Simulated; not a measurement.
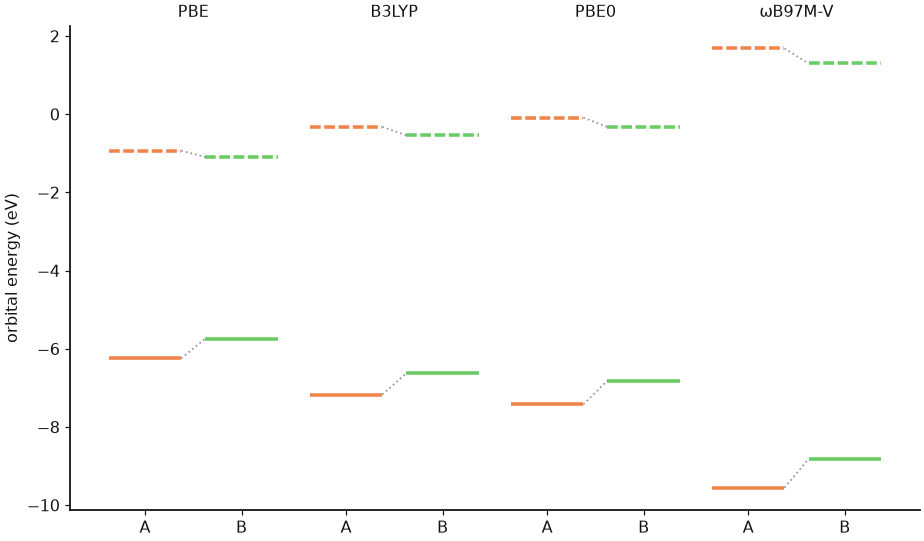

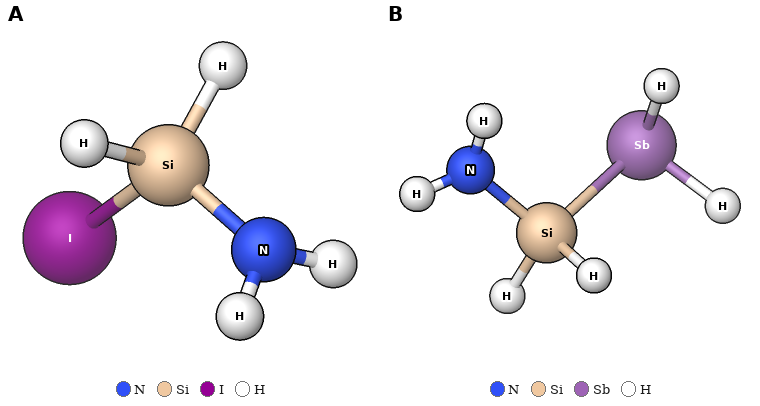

One change: A, SiNH₄I (SMILES N[SiH2]I), becomes B, SiSbNH₆ (SMILES N[SiH2][SbH2]). I on Si is replaced by SbH₂. HOMO (solid) and LUMO (dashed) computed in def2-TZVPP at PBE0-D4/def2-TZVP geometries, both minima by their frequencies, gas phase. Empty levels above zero depend strongly on the basis.

Question: What does the change do to HOMO and LUMO?

Answer: PBE: the HOMO rises by 0.51 eV, the LUMO falls by 0.16 eV, and the separation goes from 5.31 to 4.65 eV. B3LYP: the HOMO rises by 0.54 eV, the LUMO falls by 0.22 eV, and the separation goes from 6.85 to 6.09 eV. PBE0: the HOMO rises by 0.61 eV, the LUMO falls by 0.24 eV, and the separation goes from 7.34 to 6.49 eV. ωB97M-V: the HOMO rises by 0.74 eV, the LUMO falls by 0.38 eV, and the separation goes from 11.24 to 10.12 eV.

Question: Do the functionals agree on the effect?

Answer: They agree on the direction for both levels; the HOMO shift lies between 0.51 and 0.74 eV and the LUMO shift between −0.38 and −0.16 eV, while the separations themselves differ by up to 5.9 eV between functionals.

Caveats: core potentials past krypton; spin-orbit coupling is left out, and with Sb and I it can shift these values.
